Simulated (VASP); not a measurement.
# InSe: structure and properties in VASP

Aim: relax InSe, then compute properties on the relaxed cell. The steps: full relaxation (r2SCAN), second relaxation, single point with fields (r2SCAN), bands along the symmetry lines (r2SCAN), density of states (r2SCAN) and vibrations at Γ (r2SCAN). The start is a cell from a database of measured crystal structures.

Main program and level: VASP 6.6.1; r2SCAN; plane waves and PAW (In_d, Se).

The database entry behind the starting cell differs from later determinations by our own check (c about 1.5 % long), so it need not match the best structure at ambient conditions.

## 1. The structure

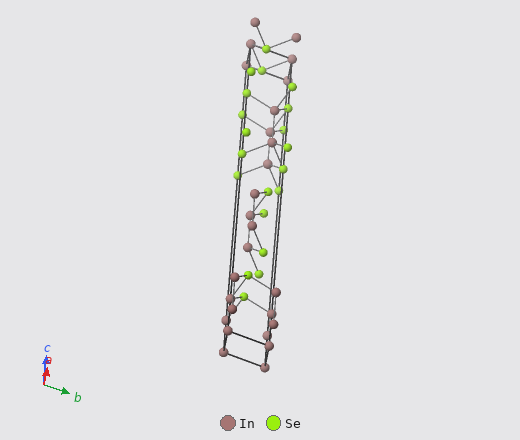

The cell as given, from a free direction (indium brown, selenium green). 2×1×1 cells are drawn. This picture shows the conventional cell, with its axes. Bonds to atoms that aren't drawn are left out. Some periodic images of atoms are drawn too.

## 2. Full relaxation (r2SCAN)

The start need not lie at this functional's minimum. ISIF = 3 frees volume, shape and positions, and EDIFFG sets the threshold on forces and stress at which the search stops. r2SCAN adds the kinetic-energy density, costs more than a GGA and is run with LASPH.

Input file INCAR:

```
SYSTEM = InSe
PREC = Accurate
ENCUT = 400
EDIFF = 1E-06
NELM = 100
ISMEAR = 0
SIGMA = 0.05
LREAL = .FALSE.
ALGO = Normal
METAGGA = R2SCAN
LASPH = .TRUE.
NBANDS = 25
LORBIT = 11
LWAVE = .FALSE.
LCHARG = .FALSE.
KPAR = 4
IBRION = 2
NSW = 60
ISIF = 3
EDIFFG = -0.01
```

Input file POSCAR:

```
InSe
1.0
   -4.0000000000      0.0000000000      0.0000000000
    2.0000000000     -3.4641016152      0.0000000000
    2.0000000000      1.1547005384      8.4400000000
In Se
2 2
Direct
    0.0000000000      0.0000000000      0.0000000000
    0.2228000000      0.1114000000      0.3342000000
    0.2330000000      0.6165000000      0.8495000000
    0.6562000000      0.8281000000      0.4843000000
```

Input file KPOINTS:

```
Automatic mesh
0
Gamma
7 7 7
0 0 0
```

The projector-augmented-wave data sets are In_d and Se (PBE family, release 64).

Run with:

```
$ mpirun -np 4 vasp_std
```

Log:

```text
[banner, memory and clock lines left out]
running    4 mpi-ranks, on    1 nodes
 distrk:  each k-point on    1 cores,    4 groups
 distr:  one band on    1 cores,    1 groups

 POSCAR found type information on POSCAR InSe
 POSCAR found :  2 types and       4 ions
|                                                                             |
|               ----> ADVICE to this user running VASP <----                  |
|                                                                             |
|     You enforced a specific xc type in the INCAR file but a different       |
|     [... a line on the potential file left out ...]
|     I HOPE YOU KNOW WHAT YOU ARE DOING!                                     |
|                                                                             |

 LDA part: xc-table for (None), standard interpolation
 POSCAR, INCAR and KPOINTS ok, starting setup
 FFT: planning ... GRIDC
 FFT: planning ... GRID_SOFT
 FFT: planning ... GRID
 WAVECAR not read
 entering main loop
       N       E                     dE             d eps       ncg     rms          rms(c)
DAV:   1     0.245858927294E+03    0.24586E+03   -0.15362E+04  2200   0.143E+03
DAV:   2    -0.492818863102E+02   -0.29514E+03   -0.28892E+03  2280   0.368E+02
DAV:   3    -0.824658939579E+02   -0.33184E+02   -0.32695E+02  2880   0.143E+02
DAV:   4    -0.837230249717E+02   -0.12571E+01   -0.12549E+01  2559   0.305E+01
DAV:   5    -0.837928935688E+02   -0.69869E-01   -0.69861E-01  3941   0.604E+00    0.868E+00
DAV:   6    -0.764091010243E+02    0.73838E+01   -0.34281E+00  2637   0.388E+01    0.483E+00
DAV:   7    -0.764359884937E+02   -0.26887E-01   -0.85056E-01  2359   0.580E+00    0.253E+00
DAV:   8    -0.764507199093E+02   -0.14731E-01   -0.37419E-02  3282   0.223E+00    0.842E-01
DAV:   9    -0.764518124934E+02   -0.10926E-02   -0.93337E-03  2450   0.725E-01    0.333E-01
DAV:  10    -0.764519298209E+02   -0.11733E-03   -0.10262E-03  3022   0.358E-01    0.321E-01
DAV:  11    -0.764519992576E+02   -0.69437E-04   -0.75408E-05  2843   0.617E-02    0.192E-01
DAV:  12    -0.764519698937E+02    0.29364E-04   -0.17489E-04  2288   0.115E-01    0.550E-02
DAV:  13    -0.764519709177E+02   -0.10240E-05   -0.11019E-05  2748   0.246E-02    0.264E-02
DAV:  14    -0.764519709657E+02   -0.47950E-07   -0.28763E-07  1315   0.561E-03
   1 F= -.76451971E+02 E0= -.76451971E+02  d E =-.764520E+02
 curvature:   0.00 expect dE= 0.000E+00 dE for cont linesearch  0.000E+00
 trial: gam= 0.00000 g(F)=  0.558E-02 g(S)=  0.298E-01 ort = 0.000E+00 (trialstep = 0.100E+01)
 search vector abs. value=  0.354E-01
 bond charge predicted
       N       E                     dE             d eps       ncg     rms          rms(c)
DAV:   1    -0.767095158805E+02   -0.25754E+00   -0.97941E+00  2782   0.492E+01    0.356E+00
DAV:   2    -0.764971862650E+02    0.21233E+00   -0.78570E-01  2791   0.134E+01    0.128E+00
DAV:   3    -0.764604510954E+02    0.36735E-01   -0.14890E-01  2909   0.648E+00    0.449E-01
DAV:   4    -0.764598005781E+02    0.65052E-03   -0.14971E-02  2471   0.878E-01    0.420E-01
DAV:   5    -0.764596637267E+02    0.13685E-03   -0.89864E-04  3242   0.244E-01    0.342E-01
DAV:   6    -0.764595981921E+02    0.65535E-04   -0.70126E-04  2580   0.252E-01    0.195E-01
DAV:   7    -0.764595586055E+02    0.39587E-04   -0.28776E-04  2624   0.256E-01    0.527E-02
DAV:   8    -0.764595658459E+02   -0.72404E-05   -0.17571E-05  3224   0.342E-02    0.539E-02
DAV:   9    -0.764595667156E+02   -0.86968E-06   -0.20058E-05  2260   0.400E-02    0.177E-02
DAV:  10    -0.764595677164E+02   -0.10009E-05   -0.11592E-06  1549   0.114E-02    0.240E-03
DAV:  11    -0.764595675682E+02    0.14825E-06   -0.28094E-07  1172   0.585E-03
   2 F= -.76459568E+02 E0= -.76459568E+02  d E =-.759660E-02
[... from here on, the cycles between the ionic steps are left out ...]
   3 F= -.76463017E+02 E0= -.76463017E+02  d E =-.110461E-01
   4 F= -.76465223E+02 E0= -.76465223E+02  d E =-.220588E-02
   5 F= -.76466265E+02 E0= -.76466265E+02  d E =-.324800E-02
   6 F= -.76466839E+02 E0= -.76466839E+02  d E =-.382218E-02
   7 F= -.76468095E+02 E0= -.76468095E+02  d E =-.125564E-02
   8 F= -.76468595E+02 E0= -.76468595E+02  d E =-.175583E-02
   9 F= -.76469721E+02 E0= -.76469721E+02  d E =-.112621E-02
  10 F= -.76472018E+02 E0= -.76472018E+02  d E =-.342302E-02
  11 F= -.76472229E+02 E0= -.76472229E+02  d E =-.363419E-02
  12 F= -.76472842E+02 E0= -.76472842E+02  d E =-.424716E-02
  13 F= -.76472857E+02 E0= -.76472857E+02  d E =-.148788E-04
  14 F= -.76472996E+02 E0= -.76472996E+02  d E =-.153479E-03
  15 F= -.76472994E+02 E0= -.76472994E+02  d E =-.151697E-03
  16 F= -.76472995E+02 E0= -.76472995E+02  d E =-.153259E-03
  17 F= -.76472996E+02 E0= -.76472996E+02  d E =-.153788E-03
  18 F= -.76473037E+02 E0= -.76473037E+02  d E =-.413460E-04
  19 F= -.76473050E+02 E0= -.76473050E+02  d E =-.540379E-04
  20 F= -.76473050E+02 E0= -.76473050E+02  d E =-.540996E-04
  21 F= -.76473050E+02 E0= -.76473050E+02  d E =0.429275E-06
 trial-energy change:    0.000000  1 .order   -0.000006   -0.000065    0.000053
 step:   0.7319(harm=  0.8566)  dis= 0.00074  next Energy=   -76.473065 (dE=-0.147E-04)
 bond charge predicted
       N       E                     dE             d eps       ncg     rms          rms(c)
DAV:   1    -0.764731226169E+02   -0.73497E-04   -0.29247E-03  2571   0.601E-01    0.573E-02
DAV:   2    -0.764730809004E+02    0.41716E-04   -0.19799E-04  3015   0.187E-01    0.232E-02
DAV:   3    -0.764730668842E+02    0.14016E-04   -0.28433E-05  3208   0.707E-02    0.118E-02
DAV:   4    -0.764730633887E+02    0.34956E-05   -0.37733E-06  2094   0.200E-02    0.388E-03
DAV:   5    -0.764730627047E+02    0.68396E-06   -0.94081E-07  1129   0.107E-02
  22 F= -.76473063E+02 E0= -.76473063E+02  d E =-.125782E-04
 curvature:  -0.56 expect dE=-0.122E-04 dE for cont linesearch -0.330E-07
 trial: gam= 0.54340 g(F)=  0.357E-05 g(S)=  0.180E-04 ort =-0.182E-05 (trialstep = 0.139E+01)
 search vector abs. value=  0.364E-04
 reached required accuracy - stopping structural energy minimisation
```

Wall time 12 min (4 MPI ranks of Intel Xeon 6975P-C (Granite Rapids), shared host); peak memory 0.98 GiB.

The logs omit lines about the potential files and the build; timing stands in the text.

OUTCAR, selected parts (step 2):

```text
ion  position               nearest neighbor table
   1  0.000  0.000  0.000-   3 2.64   3 2.64   3 2.64   2 2.82
   2  0.223  0.111  0.334-   4 2.63   4 2.63   4 2.63   1 2.82
   3  0.233  0.617  0.849-   1 2.64   1 2.64   1 2.64
   4  0.656  0.828  0.484-   2 2.63   2 2.63   2 2.63

  LATTYP: Found a trigonal (rhomboedric) cell.
 ALAT       =     8.7502533297
 COS(alpha) =     0.8955162542

 Subroutine GETGRP returns: Found  6 space group operations
 (whereof  6 operations were pure point group operations)

The static configuration has the point symmetry C_3v.

 Found     44 irreducible k-points:

   k-points           NKPTS =     44   k-points in BZ     NKDIM =     44   number of bands    NBANDS=     25

   dimension x,y,z NGX =    28 NGY =   28 NGZ =   60
   dimension x,y,z NGXF=    56 NGYF=   56 NGZF=  120

   ENCUT  =  400.0 eV  29.40 Ry    5.42 a.u.   6.52  6.52 14.27*2*pi/ulx,y,z

   NELECT =      38.0000    total number of electrons

 k-points in reciprocal lattice and weights: Automatic mesh
   0.00000000  0.00000000  0.00000000       0.003
   0.14285714 -0.00000000  0.00000000       0.017
   0.28571429  0.00000000 -0.00000000       0.017
   0.42857143  0.00000000  0.00000000       0.017
   0.00000000  0.14285714  0.00000000       0.017
   0.14285714  0.14285714 -0.00000000       0.035
   0.28571429  0.14285714 -0.00000000       0.035
   0.42857143  0.14285714 -0.00000000       0.017
   0.00000000  0.28571429 -0.00000000       0.017
[...]
0.00000000  0.00000000  0.42857143       0.006
   0.14285714 -0.00000000  0.42857143       0.017

 average (electrostatic) potential at core
       1-103.2318       2-103.2319       3 -58.8885       4 -58.8896

 E-fermi :   3.5034

 k-point     1 :       0.0000    0.0000    0.0000
  band No.  band energies     occupation
    ...
     15       2.1064      2.00000
     16       2.1084      2.00000
     17       2.1084      2.00000
     18       2.1357      2.00000
     19       2.1357      2.00000
     20       5.2719      0.00000
     21       5.9361      0.00000
     22       8.0742      0.00000
     23       8.0743      0.00000
     24       9.3430      0.00000
    ...

 k-point     2 :       0.1429   -0.0000    0.0000
  band No.  band energies     occupation
    ...
     15       1.0018      2.00000
     16       1.5743      2.00000
     17       1.8213      2.00000
     18       1.9732      2.00000
     19       2.5084      2.00000
     20       5.6920      0.00000
     21       6.5960      0.00000
     22       7.3886      0.00000
     23       8.2682      0.00000
     24       8.7373      0.00000
    ...

 k-point     3 :       0.2857    0.0000   -0.0000
  band No.  band energies     occupation
    ...
     15      -0.1083      2.00000
     16       1.1249      2.00000
     17       1.3177      2.00000
     18       1.6009      2.00000
     19       2.6153      2.00000
     20       5.5243      0.00000
     21       5.7911      0.00000
     22       7.8460      0.00000
     23       8.1064      0.00000
     24       8.3438      0.00000
    ...

  Total        0.0269282      0.0269282      0.0066706      0.0000000      0.0000000      0.0000000
  in kB        0.3532531      0.3532531      0.0875068      0.0000000      0.0000000      0.0000000
  external PRESSURE =       0.2646710 kB  Pullay stress =       0.0000000 kB

  energy-cutoff  :      400.00
  volume of cell :      122.13
      direct lattice vectors                 reciprocal lattice vectors
    -4.041297390 -0.000000000 -0.000000000    -0.247445289 -0.142862604  0.077205569
     2.020648695 -3.499866204 -0.000000000     0.000000000 -0.285725208  0.038602785
     2.020648695  1.166622068  8.634955680    -0.000000000 -0.000000000  0.115808354

 POSITION                                       TOTAL-FORCE (eV/Angst)
 -----------------------------------------------------------------------------------
      0.00000      0.00000      0.04295         0.000000      0.000000      0.006059
      0.00000     -0.00000      2.84112        -0.000000     -0.000000     -0.006092
      2.02065     -1.16662      7.41703         0.000000     -0.000000      0.000235
      0.00000     -2.33324      4.10200         0.000000     -0.000000     -0.000202
 -----------------------------------------------------------------------------------
    total drift:                                0.000012      0.000011     -0.000687

  FREE ENERGIE OF THE ION-ELECTRON SYSTEM (eV)
  ---------------------------------------------------
  free  energy   TOTEN  =       -76.4730627047 eV

  energy  without entropy=      -76.4730627047  energy(sigma->0) =      -76.47306270

 reached required accuracy - stopping structural energy minimisation

 total charge
# of ion       s       p       d       tot
------------------------------------------
    1        0.848   0.690   9.884  11.421
    2        0.848   0.690   9.884  11.422
    3        1.466   2.386   0.022   3.874
    4        1.466   2.386   0.022   3.874
--------------------------------------------------
tot          4.628   6.152  19.812  30.592

[... 3 further parts left out ...]
```

CONTCAR:

```
InSe
   1.00000000000000
    -4.0412973900602029   -0.0000000000000000   -0.0000000000000000
     2.0206486950301015   -3.4998662041040318   -0.0000000000000000
     2.0206486950301015    1.1666220680346773    8.6349556800349738
  In              Se
     2     2
Direct
     0.0033163438196955    0.0016581719098478    0.0049745157295433
     0.2193503845885633    0.1096751922942852    0.3290255768828486
     0.2393029134531390    0.6196514567265732    0.8589543701797121
     0.6500303581385968    0.8250151790692983    0.4750455372078955
```

The gap is read on the k-mesh alone, so it is an upper bound where the band edges lie off the mesh. The bonds form layers, held to each other by dispersion, which r2SCAN holds only at short range, so the spacing between them may come out too wide. The PAW data sets were made with PBE, which is usual practice but a small mismatch for other functionals. The run keeps the 6 symmetry operations of its start, so it cannot find a distortion of lower symmetry.

Step by step:

```
step  energy less that of the first step (eV)  largest force (eV/Å)  pressure (GPa)  volume (Å³)
   1                                   0.0000                0.2458            1.12       116.95
   2                                  -0.0076                0.2639           -0.64       120.45
   3                                  -0.0110                0.1620           -0.02       119.16
   4                                  -0.0133                0.1195            0.02       119.33
   5                                  -0.0143                0.0074            0.17       119.82
   6                                  -0.0149                0.0455            0.11       119.64
   7                                  -0.0161                0.0554            0.01       120.21
   8                                  -0.0166                0.1114           -0.10       120.83
   9                                  -0.0178                0.0923           -0.07       120.94
  10                                  -0.0200                0.0428            0.02       121.29
  11                                  -0.0203                0.0740            0.22       121.96
  12                                  -0.0209                0.0218            0.12       121.66
  13                                  -0.0209                0.0387           -0.14       122.54
  14                                  -0.0210                0.0240           -0.02       122.10
  15                                  -0.0210                0.0240            0.00       122.06
  16                                  -0.0210                0.0261            0.00       122.08
  17                                  -0.0210                0.0281           -0.01       122.09
  18                                  -0.0211                0.0226            0.01       122.22
  19                                  -0.0211                0.0071           -0.01       122.18
  20                                  -0.0211                0.0093           -0.02       122.17
  21                                  -0.0211                0.0112            0.06       122.09
  22                                  -0.0211                0.0061            0.03       122.13
```

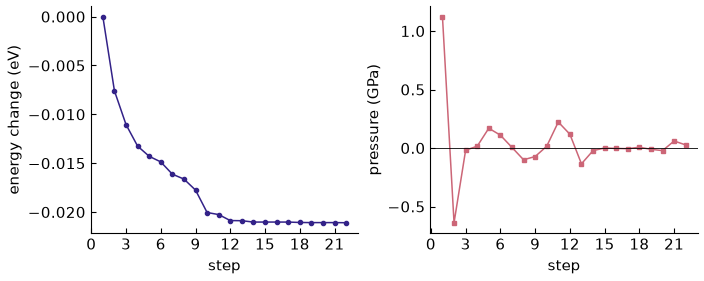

Energy and pressure along the relaxation.

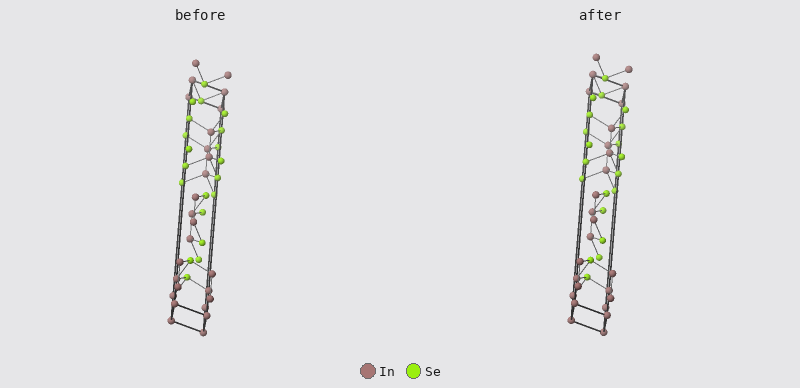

The structure before and after the relaxation, drawn at the same scale. Bonds to atoms that aren't drawn are left out.

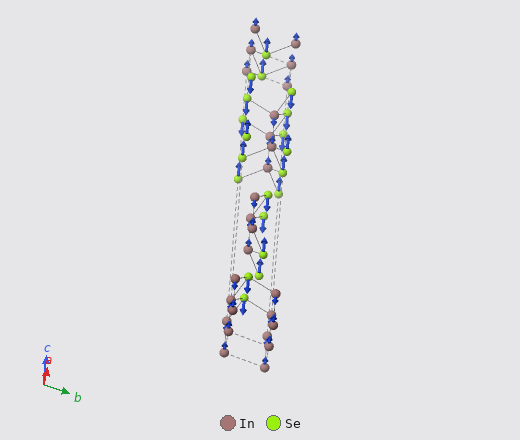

Displacements in the relaxation, exaggerated, measured against the changing cell; the longest in the cell stands for 0.08 Å. Bonds to atoms that aren't drawn are left out. 2×1×1 conventional cells are drawn. Some periodic images of atoms are drawn too.

```
conventional cell, symmetrised  before   after  change
                         a (Å)   4.000   4.041  +1.0 %
                         b (Å)   4.000   4.041  +1.0 %
                         c (Å)  25.320  25.905  +2.3 %
              volume (Å³/atom)   29.24   30.53  +4.4 %
```

The atoms that moved most (Å, as changes of fractional coordinates times the final cell):

```
atom     dx     dy      dz  length
 Se3  0.000  0.000   0.082   0.082
 Se4  0.000  0.000  -0.080   0.080
 In2  0.000  0.000  -0.045   0.045
 In1  0.000  0.000   0.043   0.043
```

Final coordinates:

```xyz
4
Lattice="-4.0413 0.0000 0.0000 2.0206 -3.4999 0.0000 2.0206 1.1666 8.6350" Properties=species:S:1:pos:R:3 pbc="T T T"
In    0.0000    0.0000    0.0430
In    0.0000    0.0000    2.8411
Se    2.0206   -1.1666    7.4170
Se    0.0000   -2.3332    4.1020
```

This step gave:

```
electrons                       : 38
bands                           : 25
irreducible k-points            : 44
symmetry operations             : 6
free energy (TOTEN)             : -76.4731 eV
Fermi energy                    : 3.503 eV
pressure                        : 0.02647 GPa
metallic                        : no
valence top at k                : 0, 0, 0.4286
conduction bottom at k          : 0, 0, 0.4286
least direct gap at k           : 0, 0, 0.4286
SCF cycles over all ionic steps : 145
gap on the k-mesh               : 1.075 eV
least direct gap on the k-mesh  : 1.075 eV
```

It ends with a largest force of 0.006 eV/Å and a pressure of 0.03 GPa. The volume lies +4.4 % from that of the database's start.

[end of part 1 of 3]

[Lines on the potential files, build, host, timing and source positions are cut from VASP's logs without a mark.]

[Logs are printed without paths, hosts, clocks, repeated set-up lines and the standing remarks that a program may print on its own settings, such as how far it seeks lower states.]

[Hosts, paths, dates, database ids (printed as entryN), source tags and the programs' standing remarks are cut or masked in the printed files.]

[A measured line is paired with the nearest computed mode of its activity, which favours agreement.]

[In band tables of VASP the shares of atoms and orbitals are scaled to a sum of 1 inside the atoms' spheres.]
